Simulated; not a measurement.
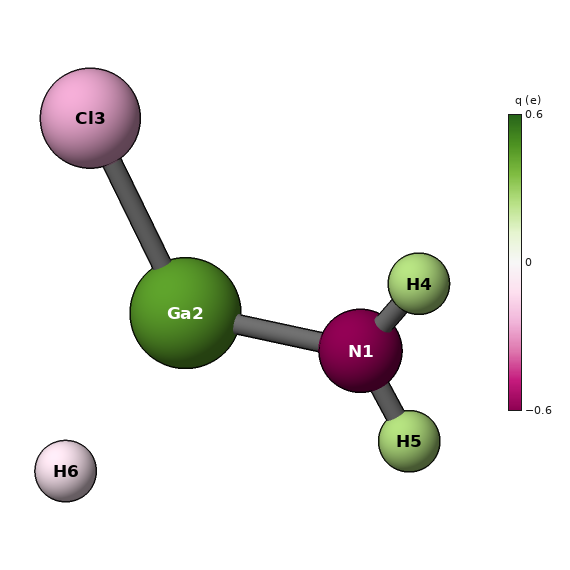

Atoms are coloured by their Mulliken charges. Geometry: relaxed with PBE0-D4/def2-TZVP with one coordinate held away from its value at the minimum. Level of theory: RKS PBE0-D4/def2-TZVP.

List the Mulliken charges.

```tsv
atom	value (e)
N1	−0.60
Ga2	0.45
Cl3	−0.26
H4	0.25
H5	0.26
H6	−0.09
```

Mulliken values depend strongly on the basis set and can even reverse the polarity of a bond.

Run time: the run behind this (6 atoms in its input) took 20 s on 2 threads (processor not recorded). The program was a development build.
